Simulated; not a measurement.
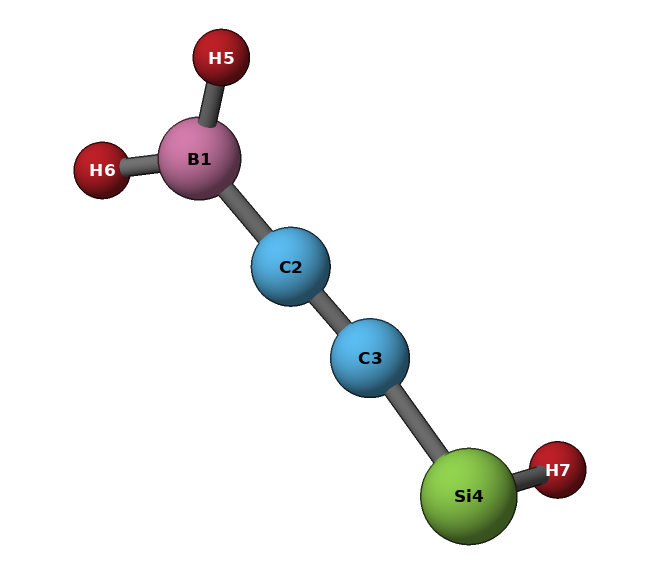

The questions are on Mulliken charges. The geometry was computed by an optimisation with PBE-D4/def2-SVP. No frequency run is at hand to confirm it as a minimum. Properties computed with RKS PBE-D4/def2-SVP.

Which atom carries the highest charge (most positive or least negative)?

Si4 (0.22 e).

And the lowest?

B1 (−0.13 e).

List the Mulliken charges.

```tsv
atom	value (e)
B1	−0.13
C2	0.00
C3	−0.07
Si4	0.22
H5	0.01
H6	0.01
H7	−0.05
```

Mulliken values depend strongly on the basis set and can even reverse the polarity of a bond.

Time and hardware: the run behind this (7 atoms in its input) took 44 s of wall time on 2 threads of Arm Neoverse V1. The host was shared, so the time is rough. The program was a development build.
